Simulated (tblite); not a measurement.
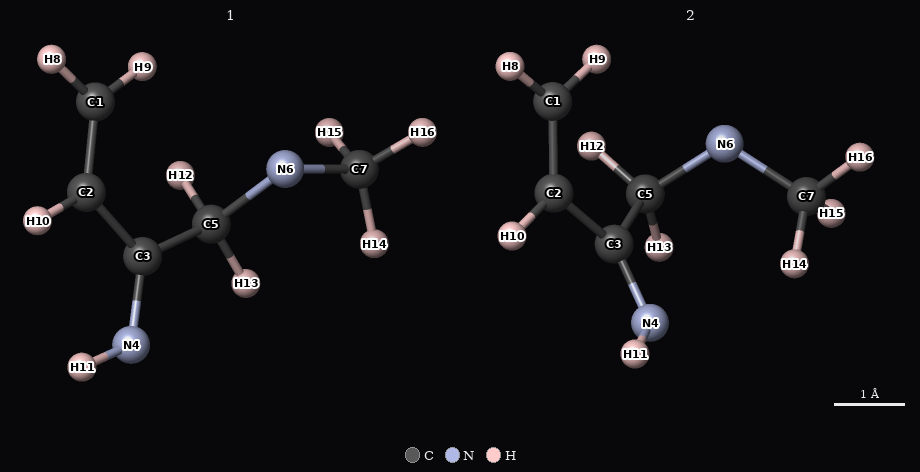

Two geometries of C$_{5}$H$_{9}$N$_{2}$ (multiplicity 2), drawn at one scale. One is the start of a relaxation, the other its converged end. A ball-and-stick model, seen at a tilt.

Computed with GFN2-xTB geometry optimisation, gas phase in tblite. 

Question: Which of the two is the end point?

Answer: Structure 2 is the relaxed one. The energy falls by 0.688 eV in 162 geometry steps. The largest move after the best rigid fit is that of H11, 1.36 Å. By element the largest moves are H 1.36 Å, N 0.91 Å, C 0.75 Å. Some distances before and after: N6–C7 1.478 → 1.406 Å, C3–C5 1.467 → 1.530 Å, C5–N6 1.465 → 1.409 Å, C5–H12 1.134 → 1.092 Å. Among the angles between lasting bonds that change: C5–N6–C7 103.7° → 114.4°, C3–C5–N6 112.7° → 104.7°, N6–C5–H13 106.7° → 113.8°. Groups turn about C5–N6 by about 80°, C3–C5 by about 30°, C2–C3 by about 30°.

Time and hardware: the GFN2-xTB geometry optimisation behind this (16 atoms in its input) took 0.96 s of wall time on one thread of Arm Neoverse V1, with a peak memory of 0.18 GiB. The host was shared with other jobs.
